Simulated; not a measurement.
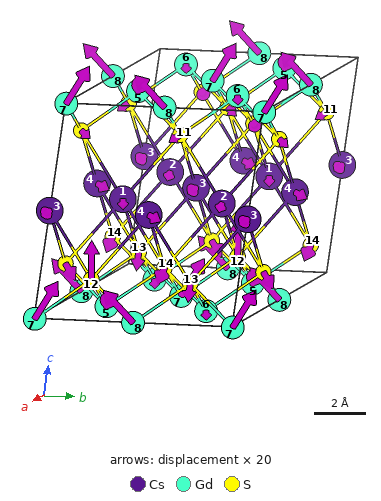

This is a relaxation of a defect cell of composition Cs4Gd4S7. The starting structure is drawn; purple arrows show the displacements, magnified 20 times.

Style: ball-and-stick. Shown: the larger cell on standard axes (2 times the calculation's cell), slightly off an axis.

Atoms near the defect were shaken at random by about 0.03 Å in each direction, so part of the fall in energy undoes that.

The calculation used an electronic-structure code, DFT PBEsol+U, scalar-relativistic, plane waves, PAW. Set-up: plane-wave cutoff 420 eV; k-point mesh 2 × 2 × 2; occupations gaussian; smearing width 0.02 eV; U Gd 6.0 eV; collinear spin; atoms relaxed in a fixed cell; force threshold 0.03 eV/Å; at most 40 steps.

What did the optimiser do to the structure, and how much energy did it gain?

Answer. A Gd atom moves most: 0.099 Å roughly along [1 1 2]. Largest moves by element: Gd 0.099 Å, S 0.079 Å, Cs 0.034 Å. The cell doesn't change. Near-neighbour distances that change, for instance: Gd–S 2.850 → 2.762 Å, Gd–S 2.708 → 2.770 Å, Cs–S 3.434 → 3.384 Å, Gd–S 2.775 → 2.727 Å. Bond angles that change, for instance: Gd–S–Gd 94.8° → 99.8°, S–Gd–S 179.9° → 175.5°, S–Gd–S 179.3° → 175.4°. Over 2 accepted moves (3 points after the start) the energy falls by 0.124 eV per cell of the calculation. The largest force component goes from 0.62 to 0.0073 eV/Å. The line search rejected the trial step at point 1 of the run. Cost: 15 s on 8 threads of AMD EPYC 9R45 96-Core Processor (Zen 5), with other jobs on the host, peak memory 2.5 GiB.

Limits of the set-up: the k-point mesh is coarse for a cell with partly filled bands; the periodic images lie only 8.2 Å apart, so the values are limited by the cell's size.
